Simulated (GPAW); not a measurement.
Property calculation of CH$_{5}$ClSi

CH$_{5}$ClSi, computed with LDA (PW92)/real-space grid, scalar-relativistic datasets (GPAW 26.7.0).

The geometry comes from this level: GFN2-xTB.

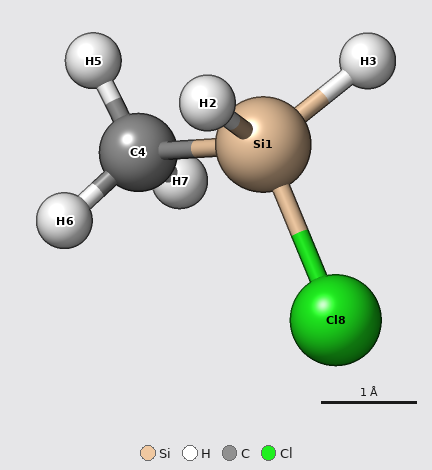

*The structure (ball-and-stick view, seen at a tilt; atoms are numbered from 1 in the order of the input).*

Bond lengths as drawn: Cl–Si 2.02 Å, C–H 1.09 Å, C–Si 1.90 Å and H–Si 1.46 Å.

## Input (mol_sp.py)
```python
import numpy as np
from ase import Atoms
from ase.units import Debye
from gpaw import GPAW

system = Atoms(['Si', 'H', 'H', 'C', 'H', 'H', 'H', 'Cl'],
    positions=[[  0.468960,  -0.673160,   0.338110],
               [  0.453620,  -0.709260,   1.799300],
               [  1.839750,  -0.727340,  -0.165900],
               [ -0.426760,   0.866180,  -0.309360],
               [  0.029950,   1.774000,   0.072730],
               [ -1.472500,   0.872760,  -0.012210],
               [ -0.396070,   0.915440,  -1.395600],
               [ -0.496950,  -2.318630,  -0.327070]])
system.center(vacuum=4.5)

gpaw_calc = GPAW(mode='fd', xc='LDA', h=0.2, maxiter=100, txt='-')
system.calc = gpaw_calc

energy = system.get_potential_energy()
print(f'Energy: {energy:.5f} eV')
forces = system.get_forces()
print('Forces (eV/Ang)')
for symbol, f in zip(system.symbols, forces):
    print(f'{symbol:2} {f[0]:9.4f} {f[1]:9.4f} {f[2]:9.4f}')
dipole = system.get_dipole_moment() / Debye
print(f'Dipole                  {np.linalg.norm(dipole):.3f} D')
homo, lumo = gpaw_calc.get_homo_lumo()
print(f'HOMO = {homo:.3f} eV')
print(f'LUMO = {lumo:.3f} eV')
print(f'Gap: {lumo - homo:.3f} eV')
```

Launched with:
```bash
python3 -u mol_sp.py | tee mol_sp.out
```

## Output
```
__  _  _
 | _ |_)|_||  |
 |__||  | ||/\| - 26.7.0

units:  Angstrom and eV
cores:  1
OpenMP: False

Versions:
  Python: 3.12.14
  ASE:    3.29.0
  Numpy:  2.5.5
  Scipy:  1.18.1
  Libxc:  7.0.0

        _gpaw.cpython-312-x86_64-linux-gnu.so

Input parameters:
  mode=FD(),
  h=0.2,
  maxiter=100,
  xc=XC(name='LDA')

Diagonalizing LCAO Hamiltonian
Converting LCAO to fd mode
         .-----------------------------.
        /|                             |
       / |                             |
      /  |                             |
     /   |                             |
    /    |                             |
   /     |                             |
  /      |                             |
 *       |                             |
 |       |                             |
 |       |          HH                 |
 |       |       H C                   |
 |       |          Si  H              |
 |       |       ClH                   |
 |       |                             |
 |       .-----------------------------.
 |      /                             /
 |     /                             /
 |    /                             /
 |   /                             /
 |  /                             /
 | /                             /
 |/                             /
 *-----------------------------*

Atoms  # Å, Bohr magnetons
|   | symbol |        x |        y |        z |    initial magnetic moments |
|---|--------|----------|----------|----------|-----------------------------|
| 0 |     Si | 6.441460 | 6.145470 | 6.233710 | ( 0.0000,  0.0000,  0.0000) |
| 1 |      H | 6.426120 | 6.109370 | 7.694900 | ( 0.0000,  0.0000,  0.0000) |
| 2 |      H | 7.812250 | 6.091290 | 5.729700 | ( 0.0000,  0.0000,  0.0000) |
| 3 |      C | 5.545740 | 7.684810 | 5.586240 | ( 0.0000,  0.0000,  0.0000) |
| 4 |      H | 6.002450 | 8.592630 | 5.968330 | ( 0.0000,  0.0000,  0.0000) |
| 5 |      H | 4.500000 | 7.691390 | 5.883390 | ( 0.0000,  0.0000,  0.0000) |
| 6 |      H | 5.576430 | 7.734070 | 4.500000 | ( 0.0000,  0.0000,  0.0000) |
| 7 |     Cl | 5.475550 | 4.500000 | 5.568530 | ( 0.0000,  0.0000,  0.0000) |

Unit cell  # Å
| periodic |         x |         y |         z |   lengths |    angles |
|----------|-----------|-----------|-----------|-----------|-----------|
|       no | 12.312250 |  0.000000 |  0.000000 | 12.312250 | 90.000000 |
|       no |  0.000000 | 13.092630 |  0.000000 | 13.092630 | 90.000000 |
|       no |  0.000000 |  0.000000 | 12.194900 | 12.194900 | 90.000000 |

Number of symmetries: 1
Symmetry operations  # r_c * U_cc + t_c -> r_c
|   | kind |            matrix            |
|---|------|------------------------------|
| 0 |  E   |  1, 0, 0,  0, 1, 0,  0, 0, 1 |

BZ-sampling:
  Number of BZ points: 1
  Number of IBZ points: 1

  Monkhorst-Pack size: [1, 1, 1]
  Monkhorst-Pack shift: [0, 0, 0]

K-points  # in reciprocal-cell coordinates
|   |                                coordinates |     weight |
|---|--------------------------------------------|------------|
| 0 | (  0.00000000,   0.00000000,   0.00000000) | 1.00000000 |

Uniform wave function grid shape: (np.int64(59), np.int64(63), np.int64(59))
Spin-components: 1 (collinear spins)
Bands:           16
Projectors:      30
Spin-degeneracy: 2
Datatype:        float64

  Storage: CPU
  Wave functions: 28_070_784 bytes (28_070_784 per core)

Parallelization:
  kpt:    1
  domain: 1
  band:   1

Density:
  Valence electrons: 20.0
  Components: 1
  Grid points: [60 64 60]
  Charge: 0.0  # |e|

Potential:
  Grid points: [60 64 60]

species:
  Si:
    name:    Silicon
    Z:       14.0
    valence: 4
    core:    10
    charge:  0.0  # [|e|]
    file:    Si.LDA.gz
    compensation charges:
      type: gauss
      rc: 0.33  # [Å]
      lmax: 2
    cutoffs:
      filter: 1.86  # [Å]
      core: 2.06  # [Å]
    projectors
    | kind |    occ | energy [eV] | rcut [Å] |
    |------|--------|-------------|----------|
    |   3s |  2.000 |     -10.878 |    1.058 |
    |   3p |  2.000 |      -4.162 |    1.058 |
    |    s |        |      16.334 |    1.058 |
    |    p |        |      23.049 |    1.058 |
    |    d |        |       0.000 |    1.058 |

    Using partial waves for Si as LCAO basis

  H:
    name:    Hydrogen
    Z:       1.0
    valence: 1
    core:    0
    charge:  0.0  # [|e|]
    file:    H.LDA.gz
    compensation charges:
      type: gauss
      rc: 0.15  # [Å]
      lmax: 2
    cutoffs:
      filter: 0.85  # [Å]
      core: 0.53  # [Å]
    projectors
    | kind |    occ | energy [eV] | rcut [Å] |
    |------|--------|-------------|----------|
    |   1s |  1.000 |      -6.353 |    0.476 |
    |    s |        |      20.858 |    0.476 |
    |    p |        |       0.000 |    0.476 |

    Using partial waves for H as LCAO basis

  C:
    name:    Carbon
    Z:       6.0
    valence: 4
    core:    2
    charge:  0.0  # [|e|]
    file:    C.LDA.gz
    compensation charges:
      type: gauss
      rc: 0.20  # [Å]
      lmax: 2
    cutoffs:
      filter: 1.14  # [Å]
      core: 1.14  # [Å]
    projectors
    | kind |    occ | energy [eV] | rcut [Å] |
    |------|--------|-------------|----------|
    |   2s |  2.000 |     -13.639 |    0.635 |
    |   2p |  2.000 |      -5.414 |    0.635 |
    |    s |        |      13.573 |    0.635 |
    |    p |        |      21.797 |    0.635 |
    |    d |        |       0.000 |    0.635 |

    Using partial waves for C as LCAO basis

  Cl:
    name:    Chlorine
    Z:       17.0
    valence: 7
    core:    10
    charge:  0.0  # [|e|]
    file:    Cl.LDA.gz
    compensation charges:
      type: gauss
      rc: 0.25  # [Å]
      lmax: 2
    cutoffs:
      filter: 1.40  # [Å]
      core: 1.49  # [Å]
    projectors
    | kind |    occ | energy [eV] | rcut [Å] |
    |------|--------|-------------|----------|
    |   3s |  2.000 |     -20.688 |    0.794 |
    |   3p |  5.000 |      -8.701 |    0.794 |
    |    s |        |       6.523 |    0.794 |
    |    p |        |      18.511 |    0.794 |
    |    d |        |       0.000 |    0.794 |

    Using partial waves for Cl as LCAO basis

Reference energy: -21457.290146  # eV

eigensolver:
  PPCG
  Converge bands: occupied
  niter=2

density mixing:
  MSR1-Mixer
  Pratt-step length: 0.05
  Maximum mixing coefficient: 0.75
  Old densities: 10
  SVD Regularization: 0.005
  Good broyden scale: 1.0
  Trust region scale: 1.0
  Backstep threshold: 4.0
  History deletion threshold: 6.0
  Fourier metric: weight=20.0, sigma=0.015

occupation numbers:
  # Zero width

FastPoissonSolver using
    Stencil: 6*3+1=19 point O(h^6) finite-difference Laplacian
    FFT axes: []
    FST axes: [np.int64(0), np.int64(2), np.int64(1)]

xc functional:
  name: None
interpolation: tri-quintic # 5. degree polynomial

Initialization done in: 1.423 s

convergence criteria:
- Maximum [total energy] change in last 3 cyles: 0.0005 eV / valence electron
- Maximum integral of absolute [dens]ity change: 0.0001 electrons / valence electron
- Maximum integral of absolute [eigenst]ate change: 4e-08 eV^2 / valence electron
maximum number of iterations: 100

SCF iterations
|iter     |     time |      energy | eigst |  dens |
|---------|----------|-------------|-------|-------|
|iter:   1| 00:00:02 |  -41.420341 | +1.10 |       |
|iter:   2| 00:00:03 |  -40.721441 | +0.01 | -0.63 |
|iter:   3| 00:00:04 |  -37.315586 | +0.45 | -0.67 |
|iter:   4| 00:00:05 |  -37.260982 | -0.36 | -1.29 |
|iter:   5| 00:00:06 |  -37.255742 | -1.29 | -1.68 |
|iter:   6| 00:00:07 |  -37.256716c| -2.07 | -2.23 |
|iter:   7| 00:00:07 |  -37.256809c| -2.85 | -2.64 |
|iter:   8| 00:00:08 |  -37.256831c| -3.73 | -3.22 |
|iter:   9| 00:00:09 |  -37.256835c| -4.34 | -3.78 |
|iter:  10| 00:00:10 |  -37.256835c| -5.03 | -4.06c|
|iter:  11| 00:00:11 |  -37.256835c| -5.74 | -4.58c|
|iter:  12| 00:00:12 |  -37.256835c| -6.43 | -5.05c|
|iter:  13| 00:00:13 |  -37.256835c| -7.05 | -5.48c|
|iter:  14| 00:00:14 |  -37.256835c| -7.65c| -5.80c|

Converged in 14 steps
SCF loop duration: 12.529 s (0.895 s/step)
Energy contributions relative to reference atoms: (reference = -21457.290146)

Energy contributions:
  Kinetic:          43.316579
  Coulomb:         -45.917646
  Zero:              0.269599
  External:          0.000000
  Xc:              -34.925367
  Entropy:           0.000000
  Spinorbit:         0.000000
  ----------------------------
  Free energy:     -37.256835
  Extrapolated:    -37.256835

dipole moment: (0.048044, 0.336878, 0.030233)  # |e|*Ang

Fermi level: -4.167
Eigenvalues  # (at kpt = [0.000, 0.000, 0.000])
| band index |      eig [eV] | occ [0-2] |
|------------|---------------|-----------|
|          0 |       -20.801 |     2.000 |
|        ... |               |           |
|          2 |       -13.100 |     2.000 |
|          3 |       -10.416 |     2.000 |
|          4 |       -10.354 |     2.000 |
|          5 |        -9.382 |     2.000 |
|          6 |        -9.033 |     2.000 |
|          7 |        -8.921 |     2.000 |
|          8 |        -7.561 |     2.000 |
|          9 |        -7.502 |     2.000 |
|         10 |        -0.832 |     0.000 |
|         11 |        -0.603 |     0.000 |
|         12 |        -0.036 |     0.000 |
|         13 |         0.363 |     0.000 |
|         14 |         0.495 |     0.000 |
|         15 |         0.783 |     0.000 |

Gap: 6.670 eV
Transition (v -> c):
  (s=0, k=0, n=9, [0.00, 0.00, 0.00]) -> (s=0, k=0, n=10, [0.00, 0.00, 0.00])
No difference between direct/indirect transitions
vacuum-level: 0.000  # V
Energy: -37.25684 eV

Forces  # eV/Ang
|        x |        y |        z |
|----------|----------|----------|
| -0.67419 |  1.32520 | -0.48318 |  # Si   0
|  0.03062 | -0.03749 |  0.56549 |  # H    1
|  0.55394 | -0.05203 | -0.14709 |  # H    2
|  0.43766 | -0.86416 |  0.27941 |  # C    3
|  0.29338 |  0.38290 |  0.22838 |  # H    4
| -0.39686 | -0.09515 |  0.18538 |  # H    5
|  0.09240 | -0.10183 | -0.39176 |  # H    6
| -0.32907 | -0.61087 | -0.19617 |  # Cl   7

Force computation time: 0.041  # s
Forces (eV/Ang)
Si   -0.6742    1.3252   -0.4832
H     0.0306   -0.0375    0.5655
H     0.5539   -0.0520   -0.1471
C     0.4377   -0.8642    0.2794
H     0.2934    0.3829    0.2284
H    -0.3969   -0.0951    0.1854
H     0.0924   -0.1018   -0.3918
Cl   -0.3291   -0.6109   -0.1962
Dipole                  1.641 D
HOMO = -7.502 eV
LUMO = -0.832 eV
Gap: 6.670 eV
```

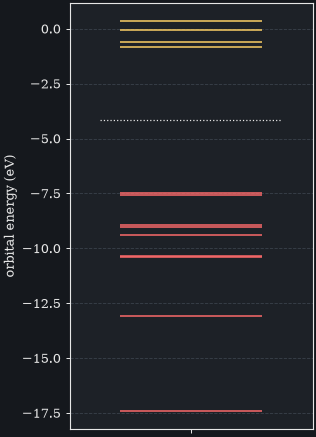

*Orbital energies near the frontier; the dotted line parts filled from empty levels, and levels within 0.02 eV of each other stand side by side.*

Highest filled −7.50 eV, lowest empty −0.83 eV, 6.67 eV apart.

## Results in brief

| quantity | value |
| --- | --- |
| outcome | converged |
| energy relative to the program's reference atoms | −37.2568 eV |
| largest force | 1.563 eV/Å |
| HOMO | −7.50 eV |
| LUMO | −0.83 eV |
| dipole moment | 1.64 D |
| hardware | 1 thread of Intel Xeon (Granite Rapids), 12 GiB of memory available, shared host |
| wall time | 14 s |
| peak memory | 0.62 GiB |
